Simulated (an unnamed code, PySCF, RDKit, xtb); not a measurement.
# GeSiNH5F+: from the formula to a structure, part 3 of 3

Only the formula GeSiNH5F+ is given (charge +1). Aim: find the structure of lowest free energy at 298.15 K, then its properties.

xtb, the unnamed code and PySCF; isolated molecules. Earlier steps stand in the parts before.

## (14) Density, orbitals and dipole (PBE0/def2-TZVPD)

Contents of input.yaml:

```yaml
crystal:
  periodic: [false, false, false]
  atoms:
    - symbol: F
      position_ang: [1.430100, -1.780920, -0.298130]
    - symbol: Ge
      position_ang: [2.303200, -0.070193, -1.674380]
    - symbol: "N"
      position_ang: [2.666996, 0.314502, 0.482026]
    - symbol: Si
      position_ang: [1.696971, -1.053489, 1.177300]
    - symbol: H
      position_ang: [0.426246, -0.540493, 1.707076]
    - symbol: H
      position_ang: [3.671863, 0.275235, 0.686788]
    - symbol: H
      position_ang: [2.337470, 1.249473, 0.748751]
    - symbol: H
      position_ang: [0.882139, 0.622051, -1.439860]
    - symbol: H
      position_ang: [2.531454, -1.939187, 2.001216]
basis:
  gaussian:
    orbitals: def2-TZVPD
output:
  forces: true
  orbitals: {seedname: orbitals}
hamiltonian:
  xc: {name: PBE0}
total_charge: 1
```

Started as:

```bash
$ dft run input.yaml --threads 2 --pin off --max-ram 4350MiB --events-out events.jsonl --progress --plain --runs-dir runs
```

The log of the run (excerpt; [...] marks lines left out):

```text
Warning: RAYON_NUM_THREADS=2 ignored (pool sized by the plan → 2); use --threads N
Functional definition: PBE0
  name "PBE0"
[...]
1353 factors; their error is unknown
[...]
mean field -68666.41051326 eV, -2523.4440425975 hartree, gradient 1.4e-5 eV, S^2 0.000000; 0 other end points of the search recorded, 0 dependent functions left out
[...]
reference -68666.41054926 eV, -2523.4440439206 hartree; 33, 33 occupied and 186, 186 virtual orbitals, 1353 factors
[...]
Atom 4 at     0.426246    -0.540493     1.707076 Å, force     0.035152    -0.037422    -0.017796 eV/Å
Atom 5 at     3.671863     0.275235     0.686788 Å, force    -0.349700    -0.011463    -0.079970 eV/Å
Atom 6 at     2.337470     1.249473     0.748751 Å, force     0.077356    -0.336218    -0.097606 eV/Å
Atom 7 at     0.882139     0.622051    -1.439860 Å, force     0.101888    -0.064279     0.002091 eV/Å
Atom 8 at     2.531454    -1.939187     2.001216 Å, force    -0.046773     0.014681    -0.030404 eV/Å
Dipole moment:     0.246653     0.421959     0.696474 e Å
```

Run time: 6.9 s. Hardware: 2 threads of Intel Xeon Platinum 8488C (Sapphire Rapids), shared host; peak memory 0.66 GiB.

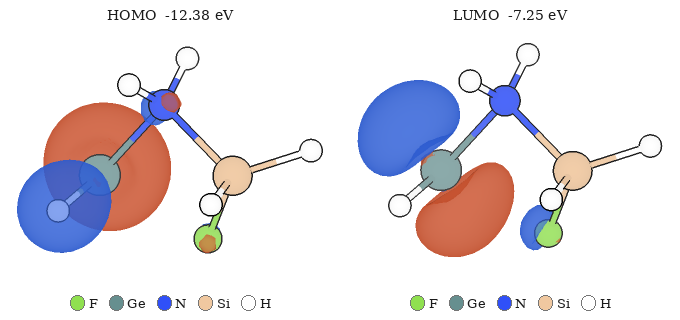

Frontier orbitals of this run, surfaces at ±0.2 Å^-3/2.

## (15) Frequencies after a tight-binding relaxation (GFN2-xTB)

Contents of start.xyz:

```xyz
9
c537a
F      1.430100    -1.780920    -0.298130
Ge     2.303200    -0.070193    -1.674380
N      2.666996     0.314502     0.482026
Si     1.696971    -1.053489     1.177300
H      0.426246    -0.540493     1.707076
H      3.671863     0.275235     0.686788
H      2.337470     1.249473     0.748751
H      0.882139     0.622051    -1.439860
H      2.531454    -1.939187     2.001216
```

Started as:

```bash
$ xtb start.xyz --gfn 2 --ohess tight --chrg 1
```

The log of the run (excerpt; [...] marks lines left out):

```text
[...]
         ::                     SUMMARY                     ::
         :::::::::::::::::::::::::::::::::::::::::::::::::::::
         :: total energy             -13.540064745165 Eh    ::
         :: gradient norm              0.000062033237 Eh/a0 ::
         :: HOMO-LUMO gap              3.225888740516 eV    ::
         ::.................................................::
         :: SCC energy               -13.614890055484 Eh    ::
         :: -> isotropic ES            0.101550928071 Eh    ::
         :: -> anisotropic ES         -0.003817187462 Eh    ::
         :: -> anisotropic XC         -0.002383096307 Eh    ::
         :: -> dispersion             -0.004907798793 Eh    ::
         :: repulsion energy           0.074825310319 Eh    ::
         :: add. restraining           0.000000000000 Eh    ::
         :: total charge               1.000000000000 e     ::
         :::::::::::::::::::::::::::::::::::::::::::::::::::::
[...]
          | TOTAL ENERGY              -13.540064745165 Eh   |
          | TOTAL ENTHALPY            -13.481380161559 Eh   |
          | TOTAL FREE ENERGY         -13.520644530897 Eh   |
          | GRADIENT NORM               0.000062068627 Eh/α |
[...]
```

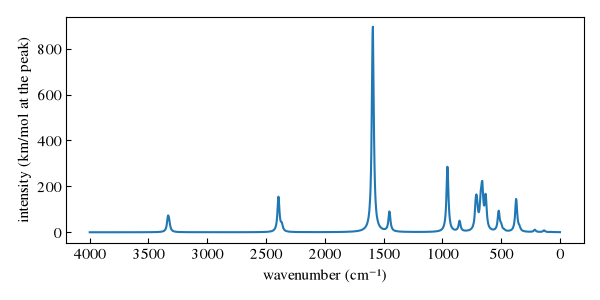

Harmonic infrared spectrum, unscaled, lines broadened by 10 cm⁻¹.

## (16) Electronic excitations (TD-CAM-B3LYP/def2-SVPD)

An in-house driver calls PySCF's response routines at TD-CAM-B3LYP/def2-SVPD; it has no typed input.

The log of the run:

```text
coarse grid: 36608 points
cycle   1  E = -2523.4518096757  dE = -3.901e-01  |g| = 6.183e-01  |ddm| = 3.409e+00
cycle   2  E = -2523.4484103443  dE =  3.399e-03  |g| = 7.338e-01  |ddm| = 1.426e+00
cycle   3  E = -2523.5239540265  dE = -7.554e-02  |g| = 9.037e-02  |ddm| = 5.866e-01
cycle   4  E = -2523.5252005541  dE = -1.247e-03  |g| = 3.122e-02  |ddm| = 1.438e-01
cycle   5  E = -2523.5253221544  dE = -1.216e-04  |g| = 6.396e-03  |ddm| = 4.504e-02
cycle   6  E = -2523.5253301445  dE = -7.990e-06  |g| = 2.709e-03  |ddm| = 1.272e-02
final grid: 74424 points
cycle   7  E = -2523.5252878112  dE =  7.068e-07  |g| = 3.404e-03  |ddm| = 6.435e-03
cycle   8  E = -2523.5252862013  dE =  1.610e-06  |g| = 4.376e-03  |ddm| = 6.558e-03
cycle   9  E = -2523.5252902893  dE = -4.088e-06  |g| = 1.192e-04  |ddm| = 3.663e-03
cycle  10  E = -2523.5252902917  dE = -2.472e-09  |g| = 3.699e-05  |ddm| = 1.471e-04
cycle  11  E = -2523.5252902921  dE = -3.570e-10  |g| = 1.287e-05  |ddm| = 5.828e-05
converged SCF energy = -2523.5252902921

Static polarisability (au): isotropic 58.136, principal 50.414 56.173 67.822

Singlet excitations
state   eV       nm        f      main configurations
  1   3.7645    329.4   0.01373   H->L 0.97
  2   5.5639    222.8   0.06164   H->L+1 0.91
  3   6.5429    189.5   0.01187   H-1->L 0.90
  4   7.0832    175.0   0.11611   H->L+2 0.74, H->L+3 0.20
  5   7.4900    165.5   0.00805   H->L+3 0.64, H->L+2 0.22
  6   7.6119    162.9   0.00062   H-2->L 0.80
  7   8.3726    148.1   0.18449   H-1->L+1 0.71
  8   8.6827    142.8   0.03300   H->L+7 0.46, H-3->L 0.17, H->L+4 0.17

Triplet excitations (Tamm-Dancoff, eV): 2.6544 4.3662 5.9922
```

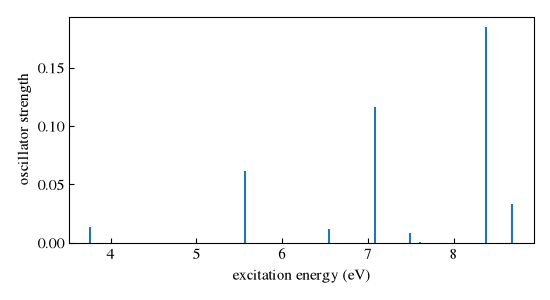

Vertical excitations as sticks.

The roots found:

| excited state | energy (eV) | strength |
| --- | --- | --- |
| 1 | 3.764 | 0.0137 |
| 2 | 5.564 | 0.0616 |
| 3 | 6.543 | 0.0119 |
| 4 | 7.083 | 0.1161 |
| 5 | 7.490 | 0.0080 |
| 6 | 7.612 | 0.0006 |
| 7 | 8.373 | 0.1845 |
| 8 | 8.683 | 0.0330 |

## (17) NMR shieldings (GIAO PBE0/pcSseg-1)

An in-house driver calls PySCF's response routines at GIAO PBE0/pcSseg-1; it has no typed input.

The log of the run:

```text
coarse grid: 36608 points
cycle   1  E = -2523.0232273211  dE = -4.043e-01  |g| = 9.636e-01  |ddm| = 2.657e+00
cycle   2  E = -2522.9637083845  dE =  5.952e-02  |g| = 1.133e+00  |ddm| = 1.401e+00
cycle   3  E = -2523.1073433773  dE = -1.436e-01  |g| = 1.998e-01  |ddm| = 7.546e-01
cycle   4  E = -2523.1129262750  dE = -5.583e-03  |g| = 5.516e-02  |ddm| = 1.385e-01
cycle   5  E = -2523.1132113892  dE = -2.851e-04  |g| = 8.893e-03  |ddm| = 3.390e-02
cycle   6  E = -2523.1132254174  dE = -1.403e-05  |g| = 4.115e-03  |ddm| = 1.035e-02
cycle   7  E = -2523.1132288394  dE = -3.422e-06  |g| = 9.589e-04  |ddm| = 3.007e-03
final grid: 74424 points
cycle   8  E = -2523.1132392625  dE =  1.067e-07  |g| = 1.255e-03  |ddm| = 1.466e-03
cycle   9  E = -2523.1132388008  dE =  4.617e-07  |g| = 1.927e-03  |ddm| = 1.938e-03
cycle  10  E = -2523.1132395826  dE = -7.818e-07  |g| = 1.172e-04  |ddm| = 1.219e-03
cycle  11  E = -2523.1132395849  dE = -2.282e-09  |g| = 2.423e-05  |ddm| = 1.005e-04
cycle  12  E = -2523.1132395850  dE = -7.867e-11  |g| = 3.828e-06  |ddm| = 1.562e-05
converged SCF energy = -2523.1132395850

GIAO shielding tensors (ppm)
atom      isotropic    diamagn.    paramagn.     s11        s22        s33       span
  0 F      395.653     470.747     -75.094    314.005    388.000    484.953    170.948
  1 Ge     689.860    2753.596   -2063.736   -742.417    981.881   1830.116   2572.533
  2 N      205.231     323.487    -118.256    133.729    221.079    260.885    127.156
  3 Si     327.964     876.956    -548.991    276.425    349.691    357.777     81.352
  4 H       25.300      28.287      -2.988     22.271     23.158     30.470      8.199
  5 H       26.638      26.346       0.292     22.259     22.826     34.829     12.570
  6 H       27.201      31.381      -4.181     21.424     22.911     37.267     15.843
  7 H       22.330      28.132      -5.801     16.645     18.901     31.445     14.800
  8 H       25.370      25.951      -0.581     22.456     23.143     30.513      8.058
```

Isotropic shieldings (absolute, not shifts):

| atoms | shielding (ppm) |
| --- | --- |
| F1 | 395.7 |
| Ge2 | 689.9 |
| N3 | 205.2 |
| Si4 | 328.0 |
| H5 | 25.30 |
| H6 | 26.64 |
| H7 | 27.20 |
| H8 | 22.33 |
| H9 | 25.37 |

## (18) One electron fewer at the same geometry (PBE0/def2-TZVPD)

Contents of input.yaml:

```yaml
basis:
  gaussian: {orbitals: def2-TZVPD}
crystal:
  periodic: [false, false, false]
  atoms:
    - {symbol: F, position_ang: [1.430100, -1.780920, -0.298130]}
    - {symbol: Ge, position_ang: [2.303200, -0.070193, -1.674380]}
    - {symbol: N, position_ang: [2.666996, 0.314502, 0.482026]}
    - {symbol: Si, position_ang: [1.696971, -1.053489, 1.177300]}
    - {symbol: H, position_ang: [0.426246, -0.540493, 1.707076]}
    - {symbol: H, position_ang: [3.671863, 0.275235, 0.686788]}
    - {symbol: H, position_ang: [2.337470, 1.249473, 0.748751]}
    - {symbol: H, position_ang: [0.882139, 0.622051, -1.439860]}
    - {symbol: H, position_ang: [2.531454, -1.939187, 2.001216]}
total_charge: 2
magnetization: {spin_polarized: true, initial_magnetization: 1}
hamiltonian: {xc: pbe0}
```

Started as:

```bash
$ dft run input.yaml --threads 2 --pin off --max-ram 4350MiB --events-out events.jsonl --progress --plain --runs-dir runs
```

The log of the run (excerpt; [...] marks lines left out):

```text
Warning: RAYON_NUM_THREADS=2 ignored (pool sized by the plan → 2); use --threads N
[... 2 set-up lines as earlier in the session ...]
[...]
1353 factors; their error is unknown
[...]
mean field -68651.70426224 eV, -2522.9035978408 hartree, gradient 4.7e-5 eV, S^2 0.758944; 0 other end points of the search recorded, 0 dependent functions left out
reference -68651.70429736 eV, -2522.9035991316 hartree; 33, 32 occupied and 186, 187 virtual orbitals, 1353 factors
Total energy: -68651.70429736 eV, -2522.9035991316 hartree
```

Run time: 9.3 s. Hardware: 2 threads of Intel Xeon Platinum 8488C (Sapphire Rapids), shared host; peak memory 0.82 GiB.

Difference from the parent: 14.71 eV.

## (19) One electron more at the same geometry (PBE0/def2-TZVPD)

input.yaml, as its differences from that of step 18:

```diff
@@ -14,4 +14,4 @@
     - {symbol: H, position_ang: [2.531454, -1.939187, 2.001216]}
-total_charge: 2
+hamiltonian: {xc: pbe0}
+scf: {lower_state_search: "off"}
 magnetization: {spin_polarized: true, initial_magnetization: 1}
-hamiltonian: {xc: pbe0}
```

Started as:

```bash
$ dft run input.yaml --threads 2 --pin off --max-ram 4350MiB --events-out events.jsonl --progress --plain --runs-dir runs
```

The log of the run (excerpt; [...] marks lines left out):

```text
Warning: RAYON_NUM_THREADS=2 ignored (pool sized by the plan → 2); use --threads N
[... 2 set-up lines as earlier in the session ...]
[...]
1353 factors; their error is unknown
[...]
mean field -68671.79343962 eV, -2523.6418614925 hartree, gradient 5.1e-6 eV, S^2 0.754474; 0 other end points of the search recorded, 0 dependent functions left out
reference -68671.79348023 eV, -2523.6418629848 hartree; 34, 33 occupied and 185, 186 virtual orbitals, 1353 factors
Total energy: -68671.79348023 eV, -2523.6418629848 hartree
Checks for a lower state left out: stability, starts, cluster_reference, orbital_swaps, neighbouring_geometries, increment
```

It took 9.3 s on 2 threads of Intel Xeon Platinum 8488C (Sapphire Rapids), shared host; peak memory 0.73 GiB.

Parent less the species with the added electron: 5.38 eV.

## (20) The triplet at the same geometry (PBE0/def2-TZVPD)

Contents of input.yaml:

```yaml
crystal:
  periodic: [false, false, false]
  atoms:
    - {symbol: F, position_ang: [1.430100, -1.780920, -0.298130]}
    - {symbol: Ge, position_ang: [2.303200, -0.070193, -1.674380]}
    - {symbol: "N", position_ang: [2.666996, 0.314502, 0.482026]}
    - {symbol: Si, position_ang: [1.696971, -1.053489, 1.177300]}
    - {symbol: H, position_ang: [0.426246, -0.540493, 1.707076]}
    - {symbol: H, position_ang: [3.671863, 0.275235, 0.686788]}
    - {symbol: H, position_ang: [2.337470, 1.249473, 0.748751]}
    - {symbol: H, position_ang: [0.882139, 0.622051, -1.439860]}
    - {symbol: H, position_ang: [2.531454, -1.939187, 2.001216]}
basis:
  gaussian: {orbitals: def2-TZVPD}
total_charge: 1
magnetization: {spin_polarized: true, initial_magnetization: 2}
hamiltonian: {xc: {name: PBE0}}
```

Started as:

```bash
$ dft run input.yaml --threads 2 --pin off --max-ram 4350MiB --events-out events.jsonl --progress --plain --runs-dir runs
```

The log of the run (excerpt; [...] marks lines left out):

```text
Warning: RAYON_NUM_THREADS=2 ignored (pool sized by the plan → 2); use --threads N
[... 2 set-up lines as earlier in the session ...]
[...]
1353 factors; their error is unknown
[...]
mean field -68663.72661495 eV, -2523.3454111540 hartree, gradient 1.5e-5 eV, S^2 2.005603; 0 other end points of the search recorded, 0 dependent functions left out
reference -68663.72665131 eV, -2523.3454124900 hartree; 34, 32 occupied and 185, 187 virtual orbitals, 1353 factors
Total energy: -68663.72665131 eV, -2523.3454124900 hartree
```

Run time: 9.9 s. Hardware: 2 threads of Intel Xeon Platinum 8488C (Sapphire Rapids), shared host; peak memory 0.83 GiB.

It lies 2.68 eV above the singlet.

## (21) Outcome

This closing draws on all 3 parts.

| quantity | value |
| --- | --- |
| lowest structure found | F[SiH2][NH2+][GeH], singlet, C1 |
| next finalist | F[SiH2][NH2+][GeH], singlet, 2.1 kcal/mol higher in G |
| share at equilibrium, among the finalists | 96.5 % |
| funnel | 83 starts, 65 minima at GFN2-xTB, 11 screening runs, 2 rescued, 6 relaxed, 4 ranked |
| harmonic wavenumbers, lowest and highest (B3LYP-D3(BJ)/def2-SVP) | 84 and 3526 cm⁻¹ |
| rotational constants, same geometry | 0.2479, 0.06919, 0.05686 cm⁻¹ |
| HOMO energy (PBE0/def2-TZVPD) | -12.38 eV |
| LUMO energy (PBE0/def2-TZVPD) | -7.25 eV |
| HOMO–LUMO gap (PBE0/def2-TZVPD) | 5.13 eV |
| lowest excitation (TD-CAM-B3LYP/def2-SVPD) | 3.76 eV (f = 0.014) |
| strongest of the states computed, same level | 8.37 eV (f = 0.184) |
| lowest triplet excitation, same level, Tamm-Dancoff | 2.65 eV |
| vertical ionisation energy | 14.71 eV |
| vertical recombination energy (electron added) | 5.38 eV |
| vertical triplet less singlet | +2.68 eV |

**Reading.** `F[SiH2][NH2+][GeH]` comes out lowest. The next finalist is drawn with the same bonds. B3LYP-D3(BJ)/def2-SVP, HF/def2-SVP and MP2/def2-SVP already put its bonding pattern lowest among the structures in one piece. Lowest found is not proven lowest: the search is finite, and each finalist counts with one conformer. Patterns outside the rules of the enumeration were met only by chance.
